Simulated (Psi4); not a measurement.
**CsNa (NaCs) at CCSD/def2-TZVPPD (core potential)**

Aim: the vertical ionisation energy of CsNa (NaCs) at CCSD/def2-TZVPPD (core potential), from 2 runs. 

Program for the calculation: Psi4 1.11.

2 further runs of the same task are left out: 2 set aside as unsound or not needed.

## Step 1: The system as given

CsNa has 2 atoms, charge 0, and is taken as a singlet. As SMILES, `[Na][Cs]`. Geometry: relaxed at PBE0-D4/def2-TZVP.

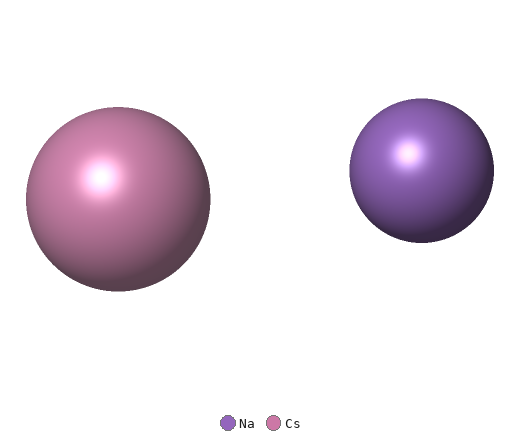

The structure, seen from a chosen angle (sodium purple, caesium pink).

## Step 2: A single-point energy at CCSD/def2-TZVPPD (core potential)

calc.in

```
memory 2200 MB

molecule {
  Na
  Cs 1 R2

  R2 = 3.9049
  units angstrom
  symmetry c1
}

set puream true
set e_convergence 1e-09
set d_convergence 1e-08
set scf_type pk
set num_frozen_docc 1

e, wfn = energy('ccsd/def2-TZVPPD', return_wfn=True)
```

The run is started by

```console
$ psi4 -n 1 calc.in calc.out
```

calc.out:

```text
Psi4 1.11 release

   => Loading Basis Set <=

    Name: DEF2-TZVPPD
    Role: ORBITAL
    Keyword: BASIS

    !!!  WARNING: ECP capability is in beta. Please check occupations closely.  !!!

         ---------------------------------------------------------
                                   SCF
                              RHF Reference
                        1 Threads,   2098 MiB Core
         ---------------------------------------------------------

  ==> Geometry <==

    Molecular point group: c1
    Full point group: C_inf_v

    Geometry (in Angstrom), charge = 0, multiplicity = 1:

       Center              X                  Y                   Z               Mass
    ------------   -----------------  -----------------  -----------------  -----------------
         NA           0.000000000000     0.000000000000    -3.329046876643    22.989769282000
         CS           0.000000000000     0.000000000000     0.575853123357   132.905451961000

  Running in c1 symmetry.

  Rotational constants: A = ************  B =      0.05641  C =      0.05641 [cm^-1]
  Rotational constants: A = ************  B =   1691.03563  C =   1691.03563 [MHz]
  Nuclear repulsion =   13.416103832705065

  Charge       = 0
  Multiplicity = 1
  Electrons    = 20
  Nalpha       = 10
  Nbeta        = 10

  ==> Algorithm <==

  SCF Algorithm Type is PK.
  DIIS enabled.
  MOM disabled.
  Fractional occupation disabled.
  Guess Type is SAD.
  Energy threshold   = 1.00e-09
  Density threshold  = 1.00e-08
  Integral threshold = 1.00e-12

  ==> Primary Basis <==

  Basis Set: DEF2-TZVPPD
    Blend: DEF2-TZVPPD
    Number of shells: 26
    Number of basis functions: 74
    Number of Cartesian functions: 83
    Spherical Harmonics?: true
    Max angular momentum: 3

  Core potential: DEF2-TZVPPD
    Number of shells: 4
    Number of ECP primitives: 10
    Number of ECP core electrons: 46
    Max angular momentum: 3

  ==> Integral Setup <==

  Using in-core PK algorithm.
   Calculation information:
      Number of atoms:                   2
      Number of AO shells:              26
      Number of primitives:             44
      Number of atomic orbitals:        83
      Number of basis functions:        74

      Integral cutoff                 1.00e-12
      Number of threads:                 1

  Performing in-core PK
  Using 7703400 doubles for integral storage.
  We computed 59863 shell quartets total.
  Whereas there are 61776 unique shell quartets.

  ==> DiskJK: Disk-Based J/K Matrices <==

    J tasked:                  Yes
    K tasked:                  Yes
    wK tasked:                  No
    Memory [MiB]:             1573
    Schwarz Cutoff:          1E-12

  Minimum eigenvalue in the overlap matrix is 1.6461590540E-03.
  Reciprocal condition number of the overlap matrix is 3.8366560655E-04.
    Using symmetric orthogonalization.

  ==> Pre-Iterations <==

  SCF Guess: Superposition of Atomic Densities via on-the-fly atomic UHF (no occupation information).

   -------------------------
    Irrep   Nso     Nmo
   -------------------------
     A         74      74
   -------------------------
    Total      74      74
   -------------------------

  ==> Iterations <==

                        Total Energy        Delta E     RMS |[F,P]|

   @RHF iter SAD:  -181.14690914172411   -1.81147e+02   0.00000e+00
   @RHF iter   1:  -181.65214913226046   -5.05240e-01   1.96603e-03 DIIS/ADIIS
   @RHF iter   2:  -181.69919503209732   -4.70459e-02   4.46196e-04 DIIS/ADIIS
   @RHF iter   3:  -181.70282596692633   -3.63093e-03   1.81257e-04 DIIS/ADIIS
   @RHF iter   4:  -181.70379796206035   -9.71995e-04   3.49888e-05 DIIS
   @RHF iter   5:  -181.70383855742924   -4.05954e-05   1.07620e-05 DIIS
   @RHF iter   6:  -181.70384176285242   -3.20542e-06   4.06138e-06 DIIS
   @RHF iter   7:  -181.70384226307527   -5.00223e-07   6.07954e-07 DIIS
   @RHF iter   8:  -181.70384227041677   -7.34150e-09   1.04076e-07 DIIS
   @RHF iter   9:  -181.70384227064352   -2.26748e-10   1.77884e-08 DIIS
   @RHF iter  10:  -181.70384227065676   -1.32445e-11   6.10286e-09 DIIS
  Energy and wave function converged.

  ==> Post-Iterations <==

    Orbital Energies [Eh]
    ---------------------

    Doubly Occupied:

       1A    -40.439418     2A     -2.760504     3A     -1.481185
       4A     -1.480796     5A     -1.480796     6A     -1.319093
       7A     -0.682457     8A     -0.682457     9A     -0.680926
      10A     -0.135380

    Virtual:

      11A     -0.002391    12A      0.016299    13A      0.016299
      14A      0.026375    15A      0.033043    16A      0.033043
      17A      0.035337    18A      0.045132    19A      0.045132
      20A      0.056719    21A      0.056719    22A      0.059008
      23A      0.061980    24A      0.089270    25A      0.089270
      26A      0.097400    27A      0.111841    28A      0.111841
      29A      0.120642    30A      0.132631    31A      0.132631
      32A      0.150783    33A      0.150783    34A      0.155931
      35A      0.199724    36A      0.295789    37A      0.295789
      38A      0.313326    39A      0.313326    40A      0.327797
      41A      0.348968    42A      0.348968    43A      0.401260
      44A      0.483645    45A      0.483645    46A      0.502269
      47A      0.502269    48A      0.512241    49A      0.599047
      50A      0.599047    51A      0.623308    52A      0.703844
      53A      1.257043    54A      1.257043    55A      1.261521
      56A      1.261521    57A      1.265088    58A      1.267900
      59A      1.267900    60A      1.271062    61A      1.271062
      62A      1.297165    63A      1.297165    64A      1.340479
      65A      1.519898    66A      1.519898    67A      1.576191
      68A      3.988329    69A      6.215476    70A      6.215476
      71A      6.223634    72A      6.223634    73A      6.243789
      74A     20.036983

    Final Occupation by Irrep:
              A
    DOCC [    10 ]
    NA   [    10 ]
    NB   [    10 ]

  @RHF Final Energy:  -181.70384227065676

   => Energetics <=

    Nuclear Repulsion Energy =             13.4161038327050655
    One-Electron Energy =                -287.9538651106997236
    Two-Electron Energy =                  92.8339190073378973
    Total Energy =                       -181.7038422706567644

Computation Completed

Properties will be evaluated at   0.000000,   0.000000,   0.000000 [a0]

Properties computed using the SCF density matrix

 Multipole Moments:

 ------------------------------------------------------------------------------------
     Multipole            Electronic (a.u.)      Nuclear  (a.u.)        Total (a.u.)
 ------------------------------------------------------------------------------------

 L = 1.  Multiply by 2.5417464519 to convert [e a0] to [Debye]
 Dipole X            :          0.0000000            0.0000000            0.0000000
 Dipole Y            :          0.0000000            0.0000000            0.0000000
 Dipole Z            :         61.7896239          -59.4070132            2.3826107
 Magnitude           :                                                    2.3826107

 ------------------------------------------------------------------------------------

	total time  =          3 seconds =       0.05 minutes
 MINTS: Wrapper to libmints.

   Calculation information:
      Number of threads:                 1
      Number of atoms:                   2
      Number of AO shells:              26
      Number of SO shells:              26
      Number of primitives:             44
      Number of atomic orbitals:        83
      Number of basis functions:        74

      Number of irreps:                  1
      Integral cutoff                 1.00e-12
      Number of functions per irrep: [  74 ]

 OEINTS: Overlap, kinetic, potential, dipole, and quadrupole integrals
         stored in file 35.

      Computing two-electron integrals...done
      Computed 773671 non-zero two-electron integrals.
        Stored in file 33.

	Wfn Parameters:
	--------------------
	Wavefunction         = CCSD
	Number of irreps     = 1
	Number of MOs        = 74
	Number of active MOs = 73
	AO-Basis             = NONE
	Semicanonical        = false
	Reference            = RHF
	Print Level          = 1

	IRREP	# MOs	# FZDC	# DOCC	# SOCC	# VIRT	# FZVR
	-----	-----	------	------	------	------	------
	 A	   74	    1	    9	    0	    64	    0
	Transforming integrals...
	IWL integrals will be deleted.
	(OO|OO)...
	Presorting SO-basis two-electron integrals.
	Sorting File: SO Ints (nn|nn) nbuckets = 1
	Constructing frozen core operators
	Starting first half-transformation.
	Sorting half-transformed integrals.
	First half integral transformation complete.
	Starting second half-transformation.
	Two-electron integral transformation complete.
	(OO|OV)...
	Starting second half-transformation.
	Two-electron integral transformation complete.
	(OO|VV)...
	Starting second half-transformation.
	Two-electron integral transformation complete.
	(OV|OO)...
	Starting first half-transformation.
	Sorting half-transformed integrals.
	First half integral transformation complete.
	Starting second half-transformation.
	Two-electron integral transformation complete.
	(OV|OV)...
	Starting second half-transformation.
	Two-electron integral transformation complete.
	(OV|VV)...
	Starting second half-transformation.
	Two-electron integral transformation complete.
	(VV|OO)...
	Starting first half-transformation.
	Sorting half-transformed integrals.
	First half integral transformation complete.
	Starting second half-transformation.
	Two-electron integral transformation complete.
	(VV|OV)...
	Starting second half-transformation.
	Two-electron integral transformation complete.
	(VV|VV)...
	Starting second half-transformation.
	Two-electron integral transformation complete.
	Frozen core energy     =   -116.65984326505193

	Size of irrep 0 of <ab|cd> integrals:     16.777 (MW) /    134.218 (MB)
	Total:                                    16.777 (MW) /    134.218 (MB)

	Size of irrep 0 of <ia|bc> integrals:      2.359 (MW) /     18.874 (MB)
	Total:                                     2.359 (MW) /     18.874 (MB)

	Size of irrep 0 of tijab amplitudes:       0.332 (MW) /      2.654 (MB)
	Total:                                     0.332 (MW) /      2.654 (MB)

	Nuclear Rep. energy          =     13.41610383270507
	SCF energy                   =   -181.70384227065676
	One-electron energy          =   -135.51301824633077
	Two-electron energy          =     57.05291540801905
	Reference energy             =   -181.70384227065858

	total time  =          9 seconds =       0.15 minutes
            **************************
            *                        *
            *        CCENERGY        *
            *                        *
            **************************

    Nuclear Rep. energy (wfn)     =   13.416103832705065
    SCF energy          (wfn)     = -181.703842270656764
    Reference energy    (file100) = -181.703842270658583

    Input parameters:
    -----------------
    Wave function   =     CCSD
    Reference wfn   =     RHF
    Brueckner       =     No
    Memory (Mbytes) =     2200.0
    Maxiter         =     50
    R_Convergence   =     1.0e-07
    E_Convergence   =     1.0e-09
    Restart         =     Yes
    DIIS            =     Yes
    AO Basis        =     NONE
    ABCD            =     NEW
    Cache Level     =     2
    Cache Type      =     LOW
    Print Level     =     1
    Num. of threads =     1
    # Amps to Print =     10
    Print MP2 Amps? =     No
    Analyze T2 Amps =     No
    Print Pair Ener =     No
    Local CC        =     No
    SCS-MP2         =     False
    SCSN-MP2        =     False
    SCS-CCSD        =     False

MP2 correlation energy -0.3234389022171005
                Solving CC Amplitude Equations
                ------------------------------
  Iter             Energy              RMS        T1Diag      D1Diag    New D1Diag    D2Diag
  ----     ---------------------    ---------   ----------  ----------  ----------   --------
     0        -0.323438902217100    0.000e+00    0.000000    0.000000    0.000000    0.193429
     1        -0.338345741001029    7.601e-02    0.009468    0.035974    0.035974    0.236250
     2        -0.345865781540931    3.466e-02    0.012232    0.048412    0.048412    0.270254
     3        -0.346957670413551    1.553e-02    0.014696    0.058988    0.058988    0.285889
     4        -0.346391849988699    4.600e-03    0.015311    0.061735    0.061735    0.290211
     5        -0.346412211027684    1.824e-03    0.015521    0.062758    0.062758    0.291025
     6        -0.346431227020653    9.239e-04    0.015680    0.063462    0.063462    0.291061
     7        -0.346426919654713    3.957e-04    0.015752    0.063773    0.063773    0.290992
     8        -0.346426428135733    1.742e-04    0.015791    0.063946    0.063946    0.290985
     9        -0.346424100255114    5.581e-05    0.015800    0.063985    0.063985    0.290982
    10        -0.346424424852250    2.123e-05    0.015802    0.063994    0.063994    0.290980
    11        -0.346424801998068    7.007e-06    0.015802    0.063996    0.063996    0.290980
    12        -0.346424897426860    2.984e-06    0.015802    0.063996    0.063996    0.290980
    13        -0.346424972603263    1.375e-06    0.015803    0.063997    0.063997    0.290980
    14        -0.346424963816069    5.500e-07    0.015803    0.063997    0.063997    0.290981
    15        -0.346424963441385    2.314e-07    0.015803    0.063997    0.063997    0.290981
    16        -0.346424963687378    9.529e-08    0.015803    0.063997    0.063997    0.290981

    Iterations converged.

    Largest TIA Amplitudes:
              8  11        -0.0391620496
              8   3         0.0273803844
              8   0        -0.0247254122
              8  23         0.0211437766
              8   6         0.0190502114
              8  12         0.0143242176
              8  24         0.0091835229
              8  40         0.0069816543
              2  25        -0.0069118881
              3  26        -0.0069118881

    Largest TIjAb Amplitudes:
      8   8   0   0        -0.0833219569
      8   8   0  11        -0.0484949399
      8   8  11   0        -0.0484949399
      8   8  13  13        -0.0454838732
      8   8  14  14        -0.0454838732
      8   8  15  15        -0.0436521465
      8   8  11  11        -0.0418881569
      8   8  10  14        -0.0409148012
      8   8  14  10        -0.0409148012
      8   8   9  13        -0.0409148012

    SCF energy       (wfn)                    = -181.703842270656764
    Reference energy (file100)                = -181.703842270658583

    Opposite-spin MP2 correlation energy      =   -0.238467326628215
    Same-spin MP2 correlation energy          =   -0.084971575588886
    Singles MP2 correlation energy            =   -0.000000000000000
    MP2 correlation energy                    =   -0.323438902217100
      * MP2 total energy                      = -182.027281172875689

    Opposite-spin CCSD correlation energy     =   -0.263888839529699
    Same-spin CCSD correlation energy         =   -0.082536124157678
    Singles CCSD correlation energy           =    0.000000000000000
    CCSD correlation energy                   =   -0.346424963687378
      * CCSD total energy                     = -182.050267234345966

    Psi4 run time: 0:01:14.32
```

It took 78 s on 1 thread of Intel Xeon at 2.50GHz (Skylake/Cascade Lake), shared host; peak memory 0.49 GiB.

[end of part 1 of 2]
